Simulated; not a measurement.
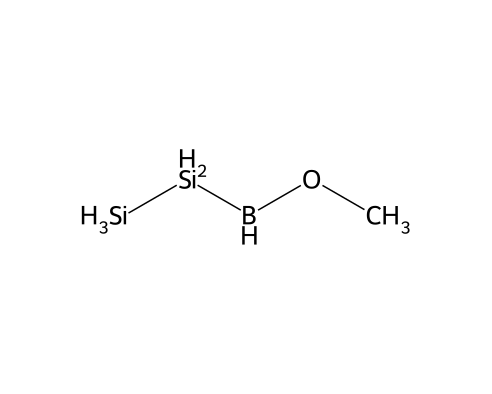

The geometry was computed by an optimisation with PBE-D4/def2-SVP. No frequency run is at hand to confirm it as a minimum. Method: RKS PBE-D4/def2-SVP.

### Give the dipole moment at this level.

2.63 D.

### Estimate the dispersion correction.

−26.6 kJ/mol.

Run time: the run behind this (14 atoms in its input) took 27 s (wall time) on 4 threads of Arm Neoverse V2. The host was shared, so the time is rough. The program was a development build.
